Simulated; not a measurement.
PbSe: Wannier-function calculation

The run: Wannier-function calculation of PbSe (4 atoms in the cell). Method and program: maximally localised Wannier functions of HSE06 bands, plane waves, PAW (unnamed code).

The structure was built on a prototype by a generator. The run did not end well. The geometry comes from this level: r2SCAN. It belongs to a series of runs on one base structure; here: all s p, disentangled. Figures and captions count atoms from 1; the log counts them from 0 in places.

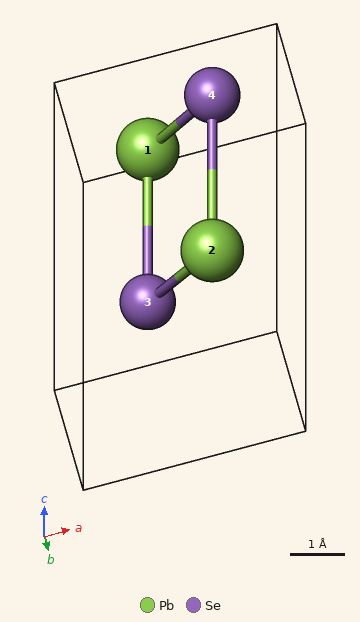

**Figure 1.** The structure as given in the input (ball-and-stick view of the cell of the calculation, seen at an oblique angle; atoms are numbered from 1 in the order of the input).

The input:
```yaml
crystal:
  lattice:
    - [5.1741442664, 0.0, 0.0]
    - [-2.5870721332, 4.4809403775, 0.0]
    - [0.0, 0.0, 6.214775715]
  atoms:
    - { symbol: Pb, position: [0.3333333333, 0.6666666667, -0.0648971074] }
    - { symbol: Pb, position: [0.6666666667, 0.3333333333, 0.4351028926] }
    - { symbol: Se, position: [0.3333333333, 0.6666666667, 0.4398971074] }
    - { symbol: Se, position: [0.6666666667, 0.3333333333, 0.9398971074] }
kpoints:
  mp_grid: { grid: [6, 6, 4] }
  band_path:
    path:
      - [0.0, 0.0, 0.0]
      - [0.5, 0.0, 0.0]
      - [0.3333333333, 0.3333333333, 0.0]
      - [0.0, 0.0, 0.5]
      - [0.5, 0.0, 0.5]
      - [0.3333333333, 0.3333333333, 0.5]
    npoints: 1
hamiltonian:
  xc: hse06
scf:
  occupations: { method: fixed }
  n_extra_bands: 16
output:
  forces: false
  stress: false
  eigenvalues: true
  wannier:
    kmesh: [6, 6, 4]
    projections:
      - { species: Se, l: s, shell: 4 }
      - { species: Se, l: p, shell: 4 }
      - { species: Pb, l: s, shell: 6 }
      - { species: Pb, l: p, shell: 6 }
    minimise: true
    write_hr: true
    conv_tol: 1.0e-08
    max_iter: 3000
    disentanglement: { window: [-20.05, 23.6], frozen_window: [-2.05, 9.1] }
```

Run on 4 threads of Arm Neoverse V1, 24 GiB of memory available, shared host.

Launched with:
```bash
dft run input.yaml --threads 4 --pin off --max-ram 3686MiB --backend cpu --events-out ev --progress --plain --runs-dir out
```

What the program printed:
```
scf.n_extra_bands = 16 over 30 filled bands (N_el = 60.0): the run solves 46 bands
Engine: dft, aarch64-unknown-linux-gnu
Pseudopotentials: kind: paw
Pseudopotential: Pb, paw, valence charge 14, recommended cutoff 420 eV (normal), Pb.paw
Pseudopotential: Se, paw, valence charge 16, recommended cutoff 420 eV (normal), Se.paw
Functional definition: HSE06
  parameter a = 0.25
  parameter omega = 0.11/bohr
  exchange = pbe_x - a*pbe_x_sr(omega) + a*exact_x_sr(omega)
  correlation = pbe_c
davidson cushion auto → on  (no smearing: the cushion is to keep the highest requested band from converging to the state above it; pin scf.eigensolver.cushion to override)
Crystal: 4 atoms, lattice volume = 144.090 Å³
Basis set: ecut = 420 eV, 2835 PW (Γ)
Bands: 46, of which v1, the nominal top of the filled ones, is band 30 counted from 1 (29 counted from 0)
Symmetry: 12 space group operations
Space group: P63mc (ITA 186), of the structure as read, at distance tolerance 5.2e-5 Å
k-points: 21 of 144 (time reversal used)
Non-local potential: Pb, projectors of the file, l = 0: 2, l = 1: 2, l = 2: 2, l = 3: 2
Non-local potential: Se, projectors of the file, l = 0: 2, l = 1: 2, l = 2: 3, l = 3: 1
PAW form: soft (Blöchl's): semilocal exchange-correlation on the pseudo side does not see the compensation charge
PAW frozen core: Pb, regenerated for the run's functional, and the local potential with it (the file was generated under x = pbe(κ = 0.804, μ = 0.2195149727645171), c = pbe(β = 0.06672455060314922))
PAW frozen core: Se, regenerated for the run's functional, and the local potential with it (the file was generated under x = pbe(κ = 0.804, μ = 0.2195149727645171), c = pbe(β = 0.06672455060314922))
PAW one-centre angular grid: Pb, 590 points (default); XC on 64 Gauss nodes
PAW one-centre angular grid: Se, 590 points (default); XC on 64 Gauss nodes
Initial density: superposition of atomic densities (neutral atoms: chi_scale 0, normalization atom), corrected by the library's trained network
Initial wavefunctions: pseudopotential atomic-orbital guess
Functional: x = pbe(κ = 0.804, μ = 0.2195149727645171), c = pbe(β = 0.06672455060314922), warm-up for x = pbe(κ = 0.804, μ = 0.2195149727645171) + 0.25 (exact − pbe) at short range (hse, ω = 0.20786987370883472 Å⁻¹), c = pbe(β = 0.06672455060314922); HSE06 as pw.x's `hse` composes it (authors' and Libxc's form: `xc: wpbeh`)
SCF iter   1: F=—  HF=-34752.920606 eV  |F-HF|=—  |Δ(HF+E_count)|=         —  Δρ=1.22e-3  dr2=3.80e-3  ethr=1.77e-3  ⟨swp⟩=11.0  Hψ=4990  notcnv=0
preconditioner: auto → none  [insulator: Δε(μ)=1.179 eV  Ē_g=17.806 eV  n_scr=22 (ndim 8)  ℏωp=19.6 eV  f_vac=0.177]
SCF iter   2: F=—  HF=-34752.921125 eV  |F-HF|=—  |Δ(HF+E_count)|=   5.18e-4  Δρ=4.93e-4  dr2=4.30e-4  ethr=6.33e-6  ⟨swp⟩=4.4  Hψ=2959  notcnv=0
SCF iter   3: F=-34752.921520 eV  HF=-34752.921441 eV  |F-HF|=7.93e-5  |Δ(HF+E_count)|=   3.16e-4  Δρ=2.33e-4  dr2=1.20e-4  ethr=7.16e-7  ⟨swp⟩=4.0  Hψ=3081  notcnv=0
SCF 1 stopped early in 3 iterations: F = -34752.921520 eV  dr2 = 1.20e-4
  greatest PAW one-centre occupation: 1.000 electrons in one spin orbital (limit 2), on the Se atom at site 3 (counted from 0), in its partial waves of l = 2
Initial density: handed on by an earlier stage of this run
Initial wavefunctions: those handed on with the density
Functional: x = pbe(κ = 0.804, μ = 0.2195149727645171) + 0.25 (exact − pbe) at short range (hse, ω = 0.20786987370883472 Å⁻¹), c = pbe(β = 0.06672455060314922); HSE06 as pw.x's `hse` composes it (authors' and Libxc's form: `xc: wpbeh`)
Exchange kernel: α = 0.2500, screened, ω = 0.2079 Å⁻¹, Wigner–Seitz truncation, v(0) = 1046.9006 eV·Å³, q-mesh 6×6×4, nearest image of the exchange supercell L = 24.86 Å, pair-density grid 25×25×30, without the augmentation charges, whose exchange is taken in its separable form by FFT convolution over the k-point mesh (sized by the pseudopotential files, 30×30×45 at the most), smooth part of the exact exchange by density-matrix convolution
Frozen-core exchange: fock
SCF iter   1: F=—  HF=-34763.109627 eV  |F-HF|=—  |Δ(HF+E_count)|=         —  Δρ=5.04e-3  dr2=4.31e-2  ethr=1.99e-6  ⟨swp⟩=8.0  Hψ=4874  notcnv=0
preconditioner: auto → none  [insulator: Δε(μ)=1.676 eV  Ē_g=19.689 eV  n_scr=22 (ndim 8)  ℏωp=19.6 eV  f_vac=0.183]
SCF iter   2: F=—  HF=-34763.089200 eV  |F-HF|=—  |Δ(HF+E_count)|=   2.04e-2  Δρ=2.33e-3  dr2=9.42e-3  ethr=1.99e-6  ⟨swp⟩=4.2  Hψ=3830  notcnv=0
SCF iter   3: F=—  HF=-34763.087848 eV  |F-HF|=—  |Δ(HF+E_count)|=   1.35e-3  Δρ=7.22e-4  dr2=2.09e-3  ethr=1.99e-6  ⟨swp⟩=4.0  Hψ=3087  notcnv=0
SCF iter   4: F=—  HF=-34763.099976 eV  |F-HF|=—  |Δ(HF+E_count)|=   1.21e-2  Δρ=6.95e-4  dr2=7.22e-4  ethr=1.15e-6  ⟨swp⟩=4.0  Hψ=3367  notcnv=0
iter 5 solved again at ethr=1.74e-8 eV; its pass at ethr=1.15e-6 eV (dr2=1.04e-5 eV) is discarded
SCF iter   5: F=—  HF=-34763.099748 eV  |F-HF|=—  |Δ(HF+E_count)|=   2.28e-4  Δρ=1.09e-4  dr2=2.66e-5  ethr=1.74e-8  ⟨swp⟩=4.0  Hψ=5047  notcnv=0
SCF iter   6: F=-34763.099876 eV  HF=-34763.099878 eV  |F-HF|=1.70e-6  |Δ(HF+E_count)|=   1.29e-4  Δρ=6.17e-5  dr2=5.16e-6  ethr=1.74e-8  ⟨swp⟩=4.3  Hψ=3321  notcnv=0  defer=1
SCF 2 stopped early in 6 iterations: F = -34763.099876 eV  dr2 = 5.16e-6
hybrid outer 1: dexx = +1.373e-2 eV, tail = 9.44e-5 eV
Exchange kernel: α = 0.2500, screened, ω = 0.2079 Å⁻¹, Wigner–Seitz truncation, v(0) = 1046.9006 eV·Å³, q-mesh 6×6×4, nearest image of the exchange supercell L = 24.86 Å, pair-density grid 25×25×30, without the augmentation charges, whose exchange is taken in its separable form by FFT convolution over the k-point mesh (sized by the pseudopotential files, 30×30×45 at the most), smooth part of the exact exchange by density-matrix convolution
Frozen-core exchange: fock
SCF iter   1: F=—  HF=-34763.099970 eV  |F-HF|=—  |Δ(HF+E_count)|=         —  Δρ=4.30e-5  dr2=1.85e-6  ethr=7.87e-7  ⟨swp⟩=2.3  Hψ=2149  notcnv=0
preconditioner: auto → none  [insulator: Δε(μ)=1.654 eV  Ē_g=19.663 eV  n_scr=22 (ndim 8)  ℏωp=19.6 eV  f_vac=0.187]
SCF iter   2: F=—  HF=-34763.099973 eV  |F-HF|=—  |Δ(HF+E_count)|=   3.16e-6  Δρ=2.42e-5  dr2=4.84e-7  ethr=2.24e-9  ⟨swp⟩=4.4  Hψ=3837  notcnv=0  defer=1
SCF iter   3: F=—  HF=-34763.099973 eV  |F-HF|=—  |Δ(HF+E_count)|=   3.52e-8  Δρ=9.02e-6  dr2=1.84e-7  ethr=5.89e-10  ⟨swp⟩=2.7  Hψ=2174  notcnv=0
iter 4 solved again at ethr=4.40e-12 eV; its pass at ethr=6.23e-11 eV (dr2=2.64e-9 eV) is discarded
SCF iter   4: F=-34763.099974 eV  HF=-34763.099974 eV  |F-HF|=4.54e-9  |Δ(HF+E_count)|=   7.96e-7  Δρ=1.28e-6  dr2=3.98e-9  ethr=4.40e-12  ⟨swp⟩=2.1  Hψ=5186  notcnv=0  defer=1
SCF 3 converged in 4 iterations: F = -34763.099974 eV  dr2 = 3.98e-9
```

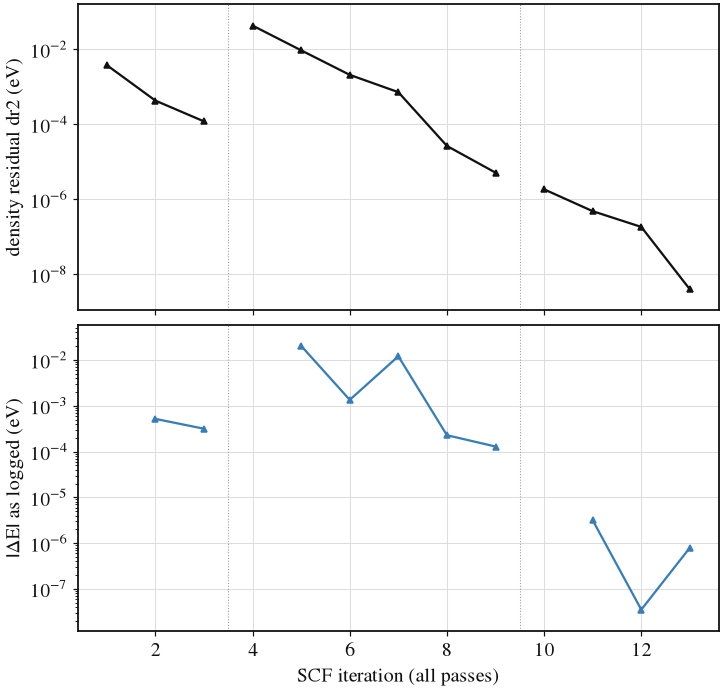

**Figure 2.** Convergence of the self-consistent field: density residual dr2 and size of the energy change against the SCF iteration. The run starts with a semilocal functional; after that each stretch between dotted lines is one SCF of the hybrid functional between two exact rebuilds of the exchange operator by the outer loop. Early passes are stopped at a loose threshold. The passes take 3, 6 and 4 iterations.

```
hybrid outer 2: dexx = +6.503e-7 eV, tail = 3.96e-8 eV, Δε = 2.46e-3 eV (about 8.26e-5 eV left of the loop's levels)
NSCF: frozen V_eff on 6 k-points
NSCF: frozen V_eff on 24 k-points
the Wannier pass solved 24 of the 144 points of its mesh, and has the states at the others by symmetry: states obtained by the crystal's operations at points that were solved too leave a residual of 1.83e-13 eV (read by the count's bands and the next), within 6.67e-6 eV
NSCF: frozen V_eff on 24 k-points
```

Outcome:

- outcome: stopped at the time limit
- space group (tolerance 0.01 Å): P6₃mc (186)
- wall time: 9.6 min (CPU time 36 min)
- peak memory: 2.7 GiB

What went wrong:

The run was cut off by its time limit, so the output is incomplete.
